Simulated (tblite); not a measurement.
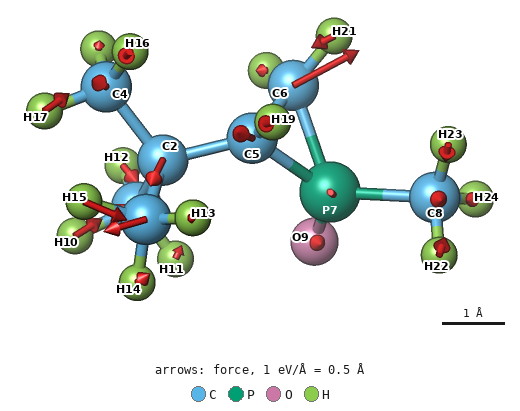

Starting geometry of C7H15OP with the computed forces as red arrows. A ball-and-stick model, seen at a tilt.

Computed with GFN2-xTB geometry optimisation, gas phase (tblite). 

**What follows when this structure is relaxed?**

It isn't relaxed: the largest force vector, on a C atom, is 2.52 eV/Å. The final displacements have little in common with the starting forces (cosine between the two patterns 0.17). Over 158 geometry steps the energy falls by 92.9 kJ/mol. The atom that moves furthest after the best rigid fit is an H atom (0.88 Å). Largest moves by element: H 0.88 Å, O 0.71 Å, C 0.42 Å, P 0.13 Å. Near-neighbour distances that change, for instance: C–C 1.493 → 1.565 Å, C–H 1.144 → 1.087 Å, C–H 1.114 → 1.080 Å, C–C 1.495 → 1.520 Å. Among the angles between lasting bonds that change: C–P–O 113.9° → 123.2°, C–C–H 123.8° → 115.8°, C–P–C 119.9° → 112.1°. Among other motions, torsion angles change about C–C by about 40°, C–C by about 25°.

The GFN2-xTB geometry optimisation behind this (24 atoms in its input) took 1.2 s (wall time) on one thread of Arm Neoverse V2, with a peak memory of 0.18 GiB. The host was shared with other jobs, which can slow a run.
